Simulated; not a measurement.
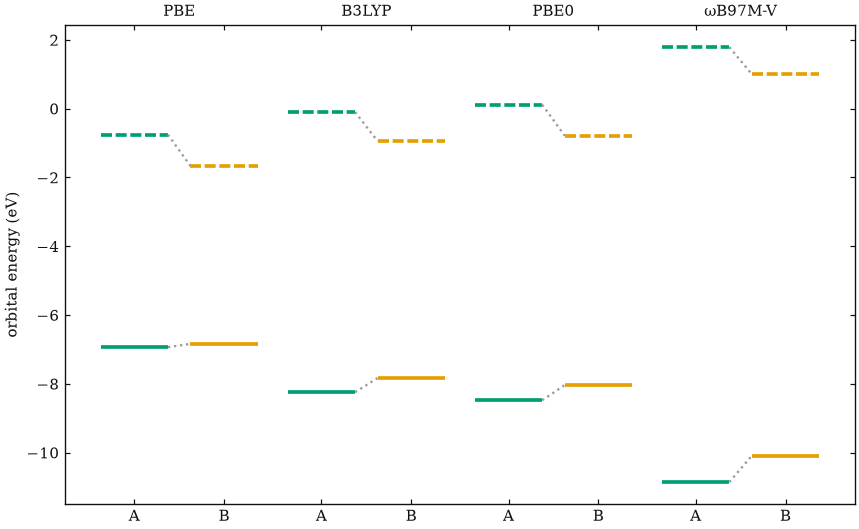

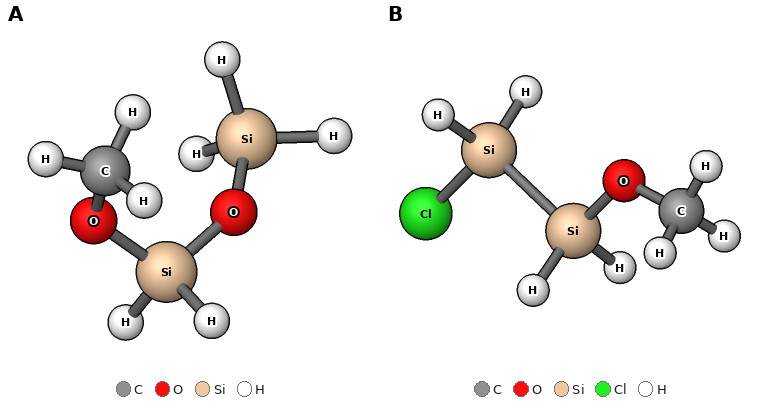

One change: A, CH₈O₂Si₂ (SMILES CO[SiH2]O[SiH3]), becomes B, CH₇ClOSi₂ (SMILES CO[SiH2][SiH2]Cl). SiH₃O (bound through O) on Si is replaced by SiH₂Cl (bound through Si). HOMO (solid) and LUMO (dashed) computed in def2-TZVPP at PBE0-D4/def2-TZVP geometries, both minima by their frequencies, gas phase. Empty levels above zero depend strongly on the basis.

Q: What does the change do to HOMO and LUMO?

A: PBE: the HOMO rises by 0.10 eV, the LUMO falls by 0.91 eV, and the separation goes from 6.18 to 5.17 eV. B3LYP: the HOMO rises by 0.41 eV, the LUMO falls by 0.84 eV, and the separation goes from 8.15 to 6.89 eV. PBE0: the HOMO rises by 0.44 eV, the LUMO falls by 0.90 eV, and the separation goes from 8.59 to 7.25 eV. ωB97M-V: the HOMO rises by 0.76 eV, the LUMO falls by 0.79 eV, and the separation goes from 12.65 to 11.09 eV.

Q: Do the functionals agree on the effect?

A: They agree on the direction for both levels; the HOMO shift lies between 0.10 and 0.76 eV and the LUMO shift between −0.91 and −0.79 eV, while the separations themselves differ by up to 6.5 eV between functionals.

Known limits of this run: one conformer of each flexible molecule.
